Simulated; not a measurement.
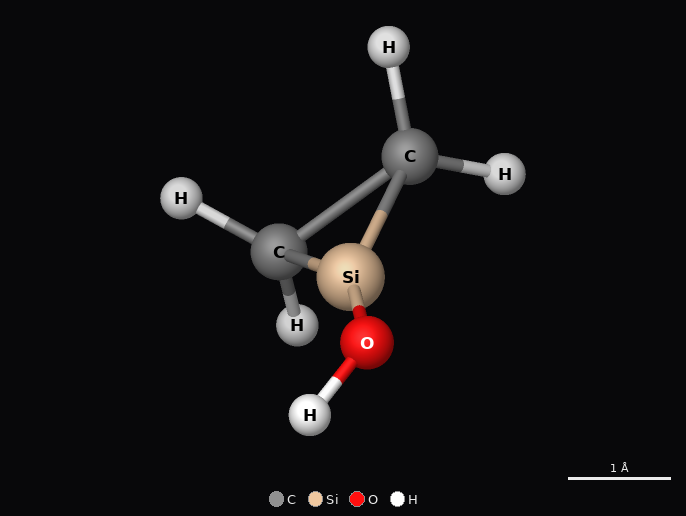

A ball-and-stick model of a molecule. Every bond is drawn as one stick, whatever its order.

State: charge +1, singlet. The geometry was computed by an optimisation with PBE-D4/def2-SVP. No frequency run is at hand to confirm it as a minimum.

Give the formula.

Answer. C₂H₅OSi⁺, 9 atoms: 2 carbon, 5 hydrogen, 1 oxygen and 1 silicon.

How many bonds of each kind are drawn?

Answer. 4 C–H, 2 C–Si, 1 O–H, 1 C–C, 1 O–Si. Sticks follow a distance rule.

How many atoms are distinct by symmetry?

Answer. 7: 1 C, 1 Si, 1 C, 1 O, 2 H, 2 H, 1 H.

Run time: the calculation behind this (9 atoms in its input) took 12 s of wall time on 2 threads of Arm Neoverse V1. The host was shared, so the time is rough. The program was a development build.
